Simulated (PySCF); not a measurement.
## Geometry relaxation of CH3BSi

CH3BSi, computed with RKS PBE-D4/def2-SVP, density fitting (PySCF 2.14.0).

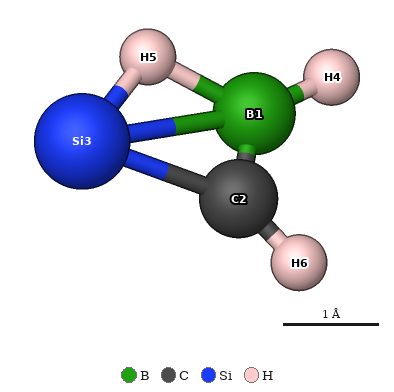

*The input geometry (ball-and-stick view, seen at a tilt; atoms are numbered from 1 in the order of the input).*

Bond lengths as drawn: B–C 1.03 Å, B–H 1.08 to 1.31 Å, B–Si 2.14 Å, C–H 0.93 Å, C–Si 1.86 Å and H–Si 1.36 Å.

Results in brief:

| quantity | value |
| --- | --- |
| outcome | converged |
| total energy | −9627.6206 eV |
| largest force (length of the vector) at the end | 0.027 eV/Å |
| hardware | 2 threads of Oxide Virtual Turin-like, 27 GiB of memory available, shared host |
| wall time | 43 s (CPU time 81 s) |
| peak memory | 0.61 GiB |

The input:
```python
import json, numpy as np
from pyscf import gto, scf, dft, mp, cc
EV, BOHR = 27.211386245988, 0.529177210903
mol = gto.M(atom="""
B -0.233282 -0.224737 -0.396472
C -0.048328 -0.186827 0.612145
Si 1.051079 1.296124 0.380025
H -0.831295 -0.880086 -1.017923
H 0.499755 0.805277 -0.756475
H -0.437929 -0.809752 1.178701
""", basis="def2-svp", charge=0, spin=0, max_memory=4335, verbose=0)
def mean_field(mol, dm=None):
    mf = dft.RKS(mol, xc="pbe").density_fit()
    mf.conv_tol = 1e-9; mf.grids.level = 4
    mf.kernel(dm0=dm)
    if not mf.converged: mf = mf.newton().run(mf.mo_coeff, mf.mo_occ)
    assert mf.converged
    return mf
def d4(mol):
    from pyscf.dispersion.dftd4 import DFTD4Dispersion
    real = gto.M(atom=[(mol.atom_pure_symbol(i), mol.atom_coord(i)) for i in range(6)], unit='B', charge=mol.charge, spin=None, basis='def2-svp', verbose=0)
    r = DFTD4Dispersion(real, xc="pbe", atm=True).get_dispersion(grad=True); return r["energy"], r["gradient"]
def energy_and_gradient(mol, dm=None):
    mf = mean_field(mol, dm); e, g = d4(mol)
    return mf, (mf.e_tot + e) * EV, (mf.nuc_grad_method().kernel()[:6] + g) * EV / BOHR
out = {}
# rational-function steps on a BFGS-updated Hessian; the first Hessian (eV/A^2) comes from GFN2-xTB
H = np.load("h0.npy"); x = mol.atom_coords(unit="A").ravel(); dm = old = None; trust = 0.2; steps = []
for it in range(90):
    mol.set_geom_(x.reshape(-1, 3), unit="A"); mf, e, g = energy_and_gradient(mol, dm); g = g.ravel(); dm = mf.make_rdm1()
    print(f"relax step {it + 1}: E = {e:.6f} eV, largest force component {abs(g).max():.4f} eV/A", flush=True); steps.append([e, x.reshape(-1, 3).tolist(), (-g).reshape(-1, 3).tolist()])
    if abs(g).max() < 0.03: out['converged'] = True; break
    if old is not None:
        s, z = x - old[0], g - old[1]
        if s @ z > 1e-8: H = H + np.outer(z, z) / (s @ z) - np.outer(H @ s, H @ s) / (s @ H @ s)
        trust = max(0.03, trust / 2) if e > old[2] + 1e-4 else min(0.35, trust * 1.3)
    w, V = np.linalg.eigh(H); w = np.maximum(abs(w), 0.08); f = V.T @ g; M = np.diag(np.append(w, 0.0)); M[-1, :-1] = M[:-1, -1] = f
    dx = V @ (-f / (w - np.linalg.eigvalsh(M)[0])); big = np.linalg.norm(dx.reshape(-1, 3), axis=1).max(); dx *= min(1, trust / big)
    old = (x, g, e); x = x + dx
out.update(energy=e, forces=steps[-1][2], positions=steps[-1][1], steps=steps)
out['s2'] = mf.spin_square()[0]; out['nelec'] = mol.nelec
print(f"Total energy {out['energy']:.6f} eV, <S^2> {out['s2']:.4f}")
json.dump(out, open("out.json", "w"), default=float)
```

Launched with:
```bash
OMP_NUM_THREADS=2 python run.py
```

Log:
```
relax step 1: E = -9617.086147 eV, largest force component 48.6439 eV/A
relax step 2: E = -9623.323623 eV, largest force component 26.4816 eV/A
relax step 3: E = -9626.221840 eV, largest force component 12.2774 eV/A
relax step 4: E = -9627.235382 eV, largest force component 5.6191 eV/A
relax step 5: E = -9627.246477 eV, largest force component 3.2167 eV/A
relax step 6: E = -9627.600403 eV, largest force component 0.4733 eV/A
relax step 7: E = -9627.589285 eV, largest force component 0.4470 eV/A
relax step 8: E = -9627.598574 eV, largest force component 0.8013 eV/A
relax step 9: E = -9627.612674 eV, largest force component 0.2599 eV/A
relax step 10: E = -9627.619406 eV, largest force component 0.0623 eV/A
relax step 11: E = -9627.620144 eV, largest force component 0.0718 eV/A
relax step 12: E = -9627.620361 eV, largest force component 0.0534 eV/A
relax step 13: E = -9627.620548 eV, largest force component 0.0320 eV/A
relax step 14: E = -9627.620590 eV, largest force component 0.0210 eV/A
```

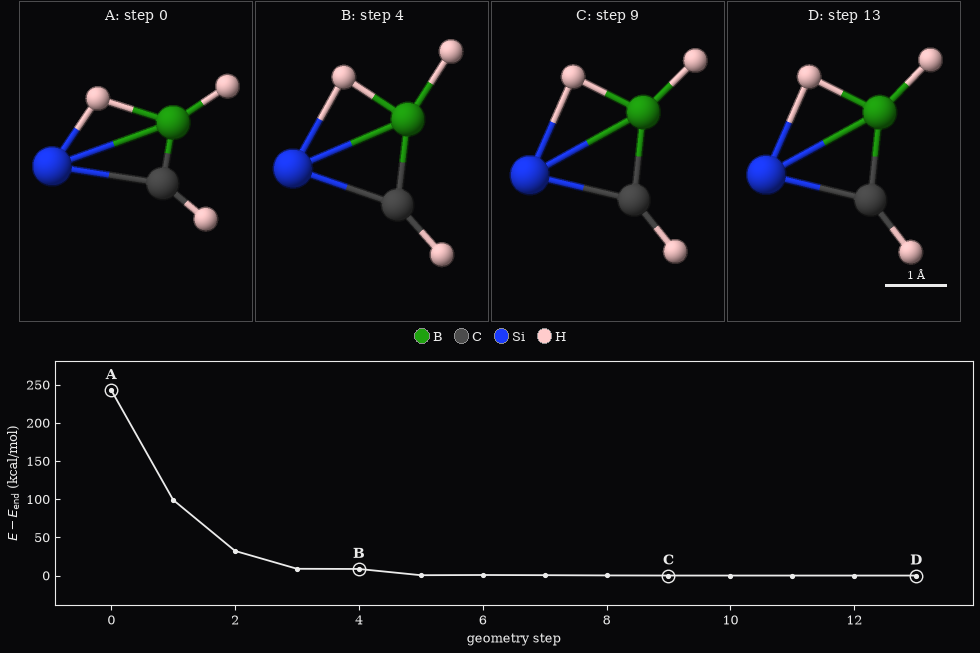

*Frames of the relaxation (ball-and-stick view, seen at a tilt) above the curves, on which the letters mark them (the first geometry is step 0 here and step 1 in the log).*

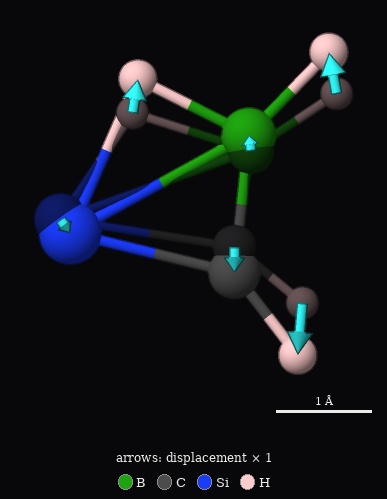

*Start (faint) and end (solid) with the displacements as teal arrows, at true length (ball-and-stick view, seen at a tilt). The two geometries are laid on each other by the best rigid fit.*

The energy falls by 242.9 kcal/mol in 13 geometry steps. Largest force component: 49 eV/Å at the start, 0.021 eV/Å at the end. The atom that moves furthest after the best rigid fit is H6 (0.55 Å). Largest moves by element: H 0.55 Å, C 0.27 Å, Si 0.17 Å, B 0.17 Å. Distances before and after: B1–C2 1.026 → 1.462 Å, Si3–H5 1.355 → 1.773 Å, C2–H6 0.928 → 1.094 Å, B1–H4 1.083 → 1.210 Å. Among the angles that change: H4–B1–H5 128.7° → 107.4°, B1–H5–Si3 106.3° → 87.0°, Si3–B1–H5 37.5° → 55.5°. (Atoms are counted from 1 in the order of the input.)

```
Total energy -9627.620590 eV, <S^2> 0.0000
```

Trajectory as extended XYZ (Å, eV, eV/Å), 14 frames, from step=1 to step=14:
```
6
Properties=species:S:1:pos:R:3:forces:R:3 step=1 energy=-9617.08615
B    -0.2333   -0.2247   -0.3965   -7.0858   0.5665 -48.6439
C    -0.0483   -0.1868    0.6121   12.3868   6.5806  47.5259
Si    1.0511    1.2961    0.3800    0.5637  -0.0442   3.8673
H    -0.8313   -0.8801   -1.0179   -1.7511  -1.6029  -3.3865
H     0.4998    0.8053   -0.7565   -0.9097   0.1785  -6.7736
H    -0.4379   -0.8098    1.1787   -3.2038  -5.6784   7.4110
6
Properties=species:S:1:pos:R:3:forces:R:3 step=2 energy=-9623.32362
B    -0.2180   -0.2074   -0.3835   -4.0751   0.0240 -26.4816
C    -0.0020   -0.1506    0.7322    4.9091   1.1594  26.0150
Si    1.0113    1.2371    0.4147    1.0431   1.0502   1.5471
H    -0.8306   -0.8611   -1.1076   -0.5476  -0.4040  -1.5414
H     0.5092    0.8553   -0.9428   -0.5702  -0.2104  -2.6480
H    -0.4699   -0.8733    1.2870   -0.7593  -1.6189   3.1088
6
Properties=species:S:1:pos:R:3:forces:R:3 step=3 energy=-9626.22184
B    -0.2210   -0.2017   -0.4309   -1.7530   0.1885 -12.2774
C     0.0003   -0.1624    0.8058    1.8372   0.0839  11.4738
Si    1.0315    1.2585    0.4398    0.0298  -0.1207   0.7900
H    -0.8360   -0.8383   -1.2560    0.1449   0.2464  -0.2834
H     0.4840    0.8337   -0.9993   -0.3050  -0.1428  -1.2659
H    -0.4588   -0.8899    1.4406    0.0461  -0.2553   1.5627
6
Properties=species:S:1:pos:R:3:forces:R:3 step=4 energy=-9627.23538
B    -0.2376   -0.1990   -0.5515   -0.2473   0.5763  -4.4589
C    -0.0232   -0.1893    0.7879   -0.1405  -1.3169   5.6191
Si    1.0130    1.2098    0.5615    0.2583   0.4156  -0.3881
H    -0.8693   -0.8619   -1.3554    0.2727   0.4047  -0.2403
H     0.5139    0.8816   -1.0439   -0.3831  -0.4181  -0.4067
H    -0.3969   -0.8413    1.6013    0.2399   0.3385  -0.1249
6
Properties=species:S:1:pos:R:3:forces:R:3 step=5 energy=-9627.24648
B    -0.2209   -0.1972   -0.4529   -1.3215  -1.0768  -3.2167
C    -0.0171   -0.2165    0.9632    0.3394   0.3748   0.3402
Si    1.0044    1.2239    0.4359   -0.2915  -0.5461   0.8201
H    -0.7388   -0.6431   -1.5955    0.4412   0.1819   1.9541
H     0.3812    0.7199   -1.1013    0.4967   0.6251   0.1165
H    -0.4089   -0.8870    1.7505    0.3357   0.4411  -0.0141
6
Properties=species:S:1:pos:R:3:forces:R:3 step=6 energy=-9627.60040
B    -0.2284   -0.1852   -0.5613   -0.2156  -0.2144  -0.3318
C    -0.0203   -0.2049    0.8854    0.1386   0.1197   0.3060
Si    1.0158    1.2252    0.5033   -0.3463  -0.4733   0.1039
H    -0.8381   -0.8049   -1.4367    0.2777   0.3050   0.2854
H     0.4431    0.8045   -1.1209   -0.0600  -0.0841   0.0275
H    -0.3721   -0.8347    1.7305    0.2056   0.3471  -0.3914
6
Properties=species:S:1:pos:R:3:forces:R:3 step=7 energy=-9627.58929
B    -0.2052   -0.1473   -0.5980   -0.0530  -0.0386  -0.1517
C    -0.0554   -0.2454    0.8592   -0.2460  -0.3265   0.0253
Si    0.9960    1.1626    0.6873    0.0088   0.0861  -0.3698
H    -0.7817   -0.7102   -1.5406    0.3128   0.3183   0.4470
H     0.4996    0.8594   -1.0251    0.0641   0.1157  -0.1581
H    -0.4540   -0.9185    1.6153   -0.0868  -0.1552   0.2075
6
Properties=species:S:1:pos:R:3:forces:R:3 step=8 energy=-9627.59857
B    -0.2264   -0.1837   -0.5539    0.0308   0.1081  -0.3367
C    -0.0121   -0.1945    0.8865   -0.5038  -0.7441   0.4259
Si    0.9886    1.1877    0.5143    0.5992   0.8013  -0.0933
H    -0.8139   -0.7764   -1.4186   -0.1059  -0.1099  -0.1406
H     0.4362    0.7984   -1.1320   -0.0660  -0.1127   0.1327
H    -0.3740   -0.8315    1.7009    0.0455   0.0573   0.0117
6
Properties=species:S:1:pos:R:3:forces:R:3 step=9 energy=-9627.61267
B    -0.2331   -0.1927   -0.5524   -0.0607  -0.0781  -0.0055
C    -0.0113   -0.1948    0.8937    0.1130   0.1331   0.0714
Si    1.0086    1.2237    0.4648   -0.1707  -0.2599   0.1830
H    -0.8317   -0.8020   -1.4073   -0.0192  -0.0120  -0.0655
H     0.4205    0.7803   -1.1444   -0.0113  -0.0277   0.0642
H    -0.3548   -0.8145    1.7418    0.1488   0.2443  -0.2477
6
Properties=species:S:1:pos:R:3:forces:R:3 step=10 energy=-9627.61941
B    -0.2244   -0.1780   -0.5694   -0.0401  -0.0479  -0.0218
C    -0.0286   -0.2151    0.8809   -0.0167  -0.0296   0.0398
Si    1.0023    1.1993    0.5442   -0.0503  -0.0581  -0.0380
H    -0.8118   -0.7661   -1.4555    0.0551   0.0623   0.0474
H     0.4480    0.8078   -1.1024    0.0257   0.0385  -0.0249
H    -0.3882   -0.8497    1.6983    0.0264   0.0350  -0.0028
6
Properties=species:S:1:pos:R:3:forces:R:3 step=11 energy=-9627.62014
B    -0.2271   -0.1818   -0.5667   -0.0102  -0.0051  -0.0408
C    -0.0272   -0.2127    0.8824   -0.0453  -0.0718   0.0637
Si    0.9998    1.1989    0.5327    0.0082   0.0170  -0.0309
H    -0.8120   -0.7672   -1.4520    0.0157   0.0190   0.0070
H     0.4444    0.8050   -1.1113    0.0010  -0.0053   0.0335
H    -0.3810   -0.8412    1.7079    0.0305   0.0465  -0.0328
6
Properties=species:S:1:pos:R:3:forces:R:3 step=12 energy=-9627.62036
B    -0.2282   -0.1828   -0.5669   -0.0075  -0.0050  -0.0241
C    -0.0279   -0.2127    0.8820   -0.0280  -0.0472   0.0534
Si    0.9992    1.1993    0.5288    0.0010   0.0060  -0.0236
H    -0.8111   -0.7654   -1.4541    0.0013   0.0025  -0.0044
H     0.4430    0.8032   -1.1124    0.0085   0.0047   0.0322
H    -0.3788   -0.8376    1.7113    0.0247   0.0391  -0.0338
6
Properties=species:S:1:pos:R:3:forces:R:3 step=13 energy=-9627.62055
B    -0.2295   -0.1833   -0.5688   -0.0012   0.0012  -0.0141
C    -0.0311   -0.2144    0.8799    0.0089   0.0084   0.0161
Si    0.9978    1.1988    0.5277   -0.0153  -0.0159  -0.0200
H    -0.8085   -0.7602   -1.4616   -0.0066  -0.0074  -0.0059
H     0.4439    0.8043   -1.1114    0.0104   0.0071   0.0320
H    -0.3783   -0.8345    1.7127    0.0038   0.0067  -0.0084
6
Properties=species:S:1:pos:R:3:forces:R:3 step=14 energy=-9627.62059
B    -0.2299   -0.1830   -0.5702   -0.0025  -0.0009  -0.0121
C    -0.0320   -0.2142    0.8784    0.0130   0.0138   0.0157
Si    0.9971    1.1990    0.5267   -0.0131  -0.0135  -0.0175
H    -0.8080   -0.7589   -1.4641   -0.0072  -0.0079  -0.0069
H     0.4443    0.8049   -1.1109    0.0118   0.0112   0.0210
H    -0.3784   -0.8329    1.7120   -0.0020  -0.0025  -0.0005
```
